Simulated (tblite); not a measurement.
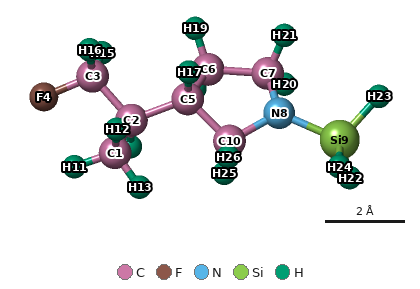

*The starting structure (ball-and-stick view, seen at a tilt; atoms are numbered from 1 in the order of the input).*

Geometry relaxation, with input and output: C$_{7}$H$_{16}$FNSi (part 1 of 2)

System: C$_{7}$H$_{16}$FNSi.
Method: GFN2-xTB geometry optimisation, gas phase (tblite 0.8.0).

It belongs to a series of runs on one base structure; here: constitutional isomer.

### The program's output
```
step      E/eV     max force
  0    -886.42751    1.294
  1    -886.48054    0.362
  2    -886.49527    0.308
  3    -886.51291    0.299
  4    -886.52227    0.294
  5    -886.53006    0.140
  6    -886.53370    0.130
  7    -886.53656    0.129
  8    -886.53895    0.111
  9    -886.54106    0.099
 10    -886.54293    0.087
 11    -886.54483    0.092
 12    -886.54646    0.096
 13    -886.54754    0.072
 14    -886.54823    0.061
 15    -886.54890    0.056
 16    -886.54964    0.064
 17    -886.55024    0.052
 18    -886.55061    0.050
 19    -886.55088    0.041
 20    -886.55123    0.045
 21    -886.55169    0.053
 22    -886.55218    0.047
 23    -886.55261    0.046
 24    -886.55293    0.036
 25    -886.55317    0.027
 26    -886.55334    0.025
 27    -886.55348    0.027
 28    -886.55363    0.032
 29    -886.55380    0.035
 30    -886.55395    0.025
 31    -886.55405    0.017
 32    -886.55411    0.015
 33    -886.55416    0.020
 34    -886.55421    0.021
 35    -886.55427    0.014
 36    -886.55432    0.015
 37    -886.55440    0.021
 38    -886.55449    0.024
 39    -886.55461    0.022
 40    -886.55473    0.021
 41    -886.55486    0.023
 42    -886.55501    0.027
 43    -886.55517    0.027
 44    -886.55532    0.026
 45    -886.55549    0.030
 46    -886.55568    0.030
 47    -886.55588    0.029
 48    -886.55605    0.025
 49    -886.55617    0.025
 50    -886.55625    0.021
 51    -886.55633    0.020
 52    -886.55640    0.018
 53    -886.55646    0.012
 54    -886.55650    0.014
 55    -886.55656    0.015
 56    -886.55661    0.016
 57    -886.55666    0.013
 58    -886.55671    0.015
 59    -886.55676    0.016
 60    -886.55682    0.021
 61    -886.55688    0.017
 62    -886.55693    0.015
 63    -886.55698    0.016
 64    -886.55703    0.016
 65    -886.55711    0.022
 66    -886.55721    0.020
 67    -886.55729    0.025
 68    -886.55738    0.026
 69    -886.55750    0.025
 70    -886.55768    0.033
 71    -886.55794    0.041
 72    -886.55818    0.032
 73    -886.55838    0.029
 74    -886.55854    0.028
 75    -886.55873    0.032
 76    -886.55895    0.041
 77    -886.55917    0.037
 78    -886.55935    0.026
 79    -886.55951    0.028
 80    -886.55970    0.028
 81    -886.55992    0.033
 82    -886.56012    0.032
 83    -886.56025    0.033
 84    -886.56037    0.033
 85    -886.56049    0.027
 86    -886.56063    0.028
 87    -886.56072    0.019
 88    -886.56078    0.015
 89    -886.56082    0.014
 90    -886.56086    0.013
 91    -886.56089    0.016
 92    -886.56093    0.012
 93    -886.56096    0.011
 94    -886.56099    0.012
 95    -886.56103    0.019
 96    -886.56108    0.022
 97    -886.56114    0.015
 98    -886.56119    0.016
 99    -886.56125    0.016
100    -886.56132    0.023
101    -886.56139    0.022
102    -886.56146    0.015
103    -886.56153    0.017
104    -886.56160    0.022
105    -886.56169    0.031
106    -886.56178    0.024
107    -886.56187    0.025
108    -886.56196    0.026
109    -886.56209    0.039
110    -886.56228    0.050
111    -886.56247    0.038
112    -886.56258    0.020
113    -886.56266    0.024
114    -886.56276    0.027
115    -886.56288    0.031
116    -886.56303    0.024
117    -886.56318    0.024
118    -886.56329    0.024
119    -886.56341    0.028
120    -886.56354    0.022
121    -886.56370    0.024
122    -886.56389    0.036
123    -886.56415    0.058
124    -886.56438    0.057
125    -886.56452    0.041
126    -886.56468    0.023
127    -886.56477    0.018
128    -886.56485    0.020
129    -886.56493    0.017
130    -886.56499    0.016
131    -886.56504    0.012
132    -886.56508    0.014
133    -886.56513    0.017
134    -886.56518    0.016
135    -886.56526    0.018
136    -886.56535    0.021
137    -886.56547    0.028
138    -886.56561    0.028
139    -886.56575    0.026
140    -886.56589    0.029
141    -886.56603    0.028
142    -886.56618    0.022
143    -886.56630    0.020
144    -886.56641    0.021
145    -886.56652    0.024
146    -886.56664    0.027
147    -886.56676    0.020
148    -886.56685    0.017
149    -886.56692    0.019
150    -886.56699    0.014
151    -886.56705    0.012
152    -886.56711    0.011
153    -886.56716    0.011
154    -886.56720    0.011
155    -886.56723    0.009
```

### Trajectory as extended XYZ (Å, eV, eV/Å), 8 of the 156 frames kept, from step=0 to step=155
```
26
Properties=species:S:1:pos:R:3:forces:R:3 step=0 energy=-886.42751
C    -2.3121   -0.7806    1.1295   -0.6360   0.0440   0.1870
C    -1.7578   -0.2221   -0.1923    0.5650  -0.5370   0.7250
C    -2.6952    0.8272   -0.7434   -0.0340   0.5310   0.0000
F    -3.9226    0.2701   -0.9729   -0.2870  -0.0150  -0.0470
C    -0.3355    0.3406    0.0174   -0.4290   0.1640  -0.3170
C     0.3194    0.8246   -1.2789   -0.0570   0.1000  -0.1700
C     1.8217    0.7440   -0.9994    0.1580   0.0020   0.4960
N     1.9848   -0.0345    0.2423   -1.2390   0.1900  -0.3220
Si    3.4820   -0.6497    0.7872    0.2700   0.0550   0.1560
C     0.6825   -0.6727    0.5243    0.5940   0.4190   0.3170
H    -3.3443   -1.1514    0.9885    0.4730   0.2210  -0.0350
H    -2.3502   -0.0079    1.9076    0.0760  -0.1180  -0.2610
H    -1.7264   -1.6131    1.5124    0.0810   0.0810  -0.1640
H    -1.7143   -1.0618   -0.8979    0.0450   0.1360  -0.0650
H    -2.3599    1.2314   -1.7043    0.0580  -0.0560  -0.0180
H    -2.8440    1.6682   -0.0418    0.0060  -0.2780  -0.0830
H    -0.3770    1.1880    0.7195   -0.0210  -0.2280  -0.0670
H     0.0673    0.1605   -2.1148   -0.0780   0.1240   0.1860
H     0.0180    1.8467   -1.5307    0.0370  -0.2170  -0.0380
H     2.3328    0.2769   -1.8440    0.1580  -0.0220   0.0210
H     2.2329    1.7535   -0.8578    0.1070  -0.2370   0.0600
H     3.8189   -1.8184   -0.0466    0.2440  -0.0410   0.1090
H     4.4997    0.4270    0.6422   -0.3390  -0.3170  -0.0110
H     3.3207   -1.0465    2.2054   -0.0230   0.0870  -0.3470
H     0.5976   -1.6233   -0.0087   -0.0950  -0.0830  -0.0760
H     0.5401   -0.8542    1.5981    0.3650  -0.0040  -0.2370
26
Properties=species:S:1:pos:R:3:forces:R:3 step=22 energy=-886.55218
C    -2.3143   -0.7783    1.1369   -0.0070  -0.0040   0.0240
C    -1.7458   -0.2359   -0.1729   -0.0010   0.0080  -0.0030
C    -2.6913    0.8227   -0.7379   -0.0070   0.0140  -0.0100
F    -3.9277    0.2763   -0.9896   -0.0010   0.0140  -0.0060
C    -0.3489    0.3566    0.0179    0.0100  -0.0090   0.0150
C     0.3160    0.8375   -1.2780   -0.0130   0.0020   0.0100
C     1.8204    0.7426   -0.9932   -0.0030   0.0030  -0.0230
N     1.9531   -0.0590    0.2100    0.0190   0.0120  -0.0110
Si    3.4566   -0.6632    0.7631    0.0220  -0.0320  -0.0070
C     0.6787   -0.6586    0.5224    0.0380  -0.0250   0.0050
H    -3.3332   -1.1238    0.9837   -0.0230  -0.0030  -0.0130
H    -2.3250   -0.0026    1.8983    0.0050   0.0410   0.0190
H    -1.7220   -1.6108    1.5017    0.0270  -0.0380  -0.0050
H    -1.6867   -1.0566   -0.8967   -0.0150   0.0010  -0.0060
H    -2.3334    1.2238   -1.6904   -0.0040   0.0000  -0.0010
H    -2.8457    1.6384   -0.0233   -0.0190  -0.0150  -0.0030
H    -0.3989    1.1855    0.7305   -0.0050   0.0130  -0.0060
H     0.0460    0.1646   -2.0938    0.0010   0.0250  -0.0040
H     0.0229    1.8500   -1.5481   -0.0050  -0.0040  -0.0120
H     2.3465    0.2939   -1.8428    0.0160  -0.0100  -0.0170
H     2.2631    1.7283   -0.8161   -0.0120  -0.0030   0.0130
H     3.9589   -1.8400    0.0260   -0.0010   0.0180   0.0090
H     4.4067    0.4348    0.5865   -0.0090   0.0020   0.0220
H     3.2292   -1.0434    2.1557    0.0060   0.0170   0.0140
H     0.5411   -1.6153   -0.0029   -0.0280  -0.0310  -0.0220
H     0.6128   -0.8449    1.5940    0.0070   0.0060   0.0170
26
Properties=species:S:1:pos:R:3:forces:R:3 step=44 energy=-886.55532
C    -2.3107   -0.7681    1.1458   -0.0090  -0.0050   0.0010
C    -1.7512   -0.2323   -0.1720    0.0010  -0.0080   0.0130
C    -2.6961    0.8322   -0.7303    0.0100  -0.0160   0.0070
F    -3.9215    0.2777   -1.0182    0.0030   0.0070   0.0060
C    -0.3452    0.3442    0.0117   -0.0020  -0.0060   0.0030
C     0.3142    0.8326   -1.2842    0.0010  -0.0040  -0.0030
C     1.8201    0.7294   -1.0093    0.0070  -0.0030  -0.0030
N     1.9568   -0.0944    0.1775   -0.0110   0.0020   0.0070
Si    3.4610   -0.6516    0.7754   -0.0130   0.0040   0.0060
C     0.6805   -0.6847    0.4995   -0.0130  -0.0020   0.0010
H    -3.3393   -1.0926    1.0079   -0.0090   0.0030  -0.0130
H    -2.2939    0.0093    1.9072    0.0120  -0.0160   0.0040
H    -1.7295   -1.6161    1.4964    0.0040   0.0160   0.0030
H    -1.7100   -1.0532   -0.8973    0.0050   0.0060   0.0040
H    -2.3260    1.2567   -1.6680   -0.0020   0.0090   0.0170
H    -2.8756    1.6270    0.0015    0.0010   0.0000  -0.0220
H    -0.3866    1.1665    0.7330    0.0180   0.0090  -0.0160
H     0.0376    0.1678   -2.1040   -0.0040  -0.0020  -0.0070
H     0.0239    1.8471   -1.5497    0.0000   0.0060   0.0130
H     2.3433    0.2977   -1.8700    0.0090  -0.0160  -0.0050
H     2.2651    1.7101   -0.8123   -0.0130   0.0170  -0.0070
H     4.0088   -1.8204    0.0640    0.0110  -0.0120  -0.0110
H     4.3919    0.4666    0.6243   -0.0120   0.0070   0.0010
H     3.2131   -1.0164    2.1691   -0.0010   0.0020   0.0100
H     0.5242   -1.6386   -0.0286    0.0050   0.0060  -0.0090
H     0.6242   -0.8737    1.5716    0.0000  -0.0060   0.0000
26
Properties=species:S:1:pos:R:3:forces:R:3 step=66 energy=-886.55721
C    -2.3083   -0.7657    1.1551   -0.0050   0.0020  -0.0020
C    -1.7555   -0.2284   -0.1646    0.0060   0.0090  -0.0080
C    -2.6936    0.8470   -0.7125   -0.0050   0.0030  -0.0010
F    -3.9159    0.2992   -1.0253   -0.0010  -0.0050   0.0030
C    -0.3416    0.3313    0.0034    0.0080   0.0090  -0.0110
C     0.3127    0.8217   -1.2952    0.0100   0.0010  -0.0060
C     1.8207    0.7052   -1.0281   -0.0040  -0.0010  -0.0090
N     1.9527   -0.1044    0.1688   -0.0030   0.0100  -0.0030
Si    3.4553   -0.6219    0.8034    0.0000  -0.0120  -0.0150
C     0.6797   -0.7110    0.4679    0.0040   0.0010   0.0050
H    -3.3467   -1.0603    1.0256   -0.0110  -0.0100   0.0000
H    -2.2597   -0.0019    1.9282    0.0050   0.0110   0.0000
H    -1.7437   -1.6320    1.4869    0.0030  -0.0040  -0.0040
H    -1.7306   -1.0471   -0.8930    0.0040   0.0080  -0.0060
H    -2.3111    1.2896   -1.6366   -0.0080  -0.0010   0.0020
H    -2.8846    1.6300    0.0286    0.0190  -0.0020   0.0040
H    -0.3579    1.1505    0.7292   -0.0100  -0.0020   0.0000
H     0.0269    0.1637   -2.1176   -0.0080   0.0120   0.0020
H     0.0312    1.8413   -1.5521   -0.0050  -0.0100   0.0100
H     2.3336    0.2535   -1.8857   -0.0010  -0.0050   0.0050
H     2.2773    1.6844   -0.8492   -0.0070  -0.0130   0.0000
H     4.0518   -1.7755    0.1031    0.0050   0.0110   0.0070
H     4.3516    0.5263    0.6709    0.0070   0.0030   0.0040
H     3.1860   -0.9933    2.1914   -0.0040   0.0030   0.0040
H     0.5287   -1.6460   -0.0940    0.0050  -0.0100   0.0070
H     0.6198   -0.9335    1.5326   -0.0030  -0.0080   0.0110
```

Time and hardware: the GFN2-xTB geometry optimisation behind this (26 atoms in its input) took 2.6 s on one thread of Arm Neoverse N1, with a peak memory of 0.19 GiB. The host was shared with other jobs, which can slow a run.
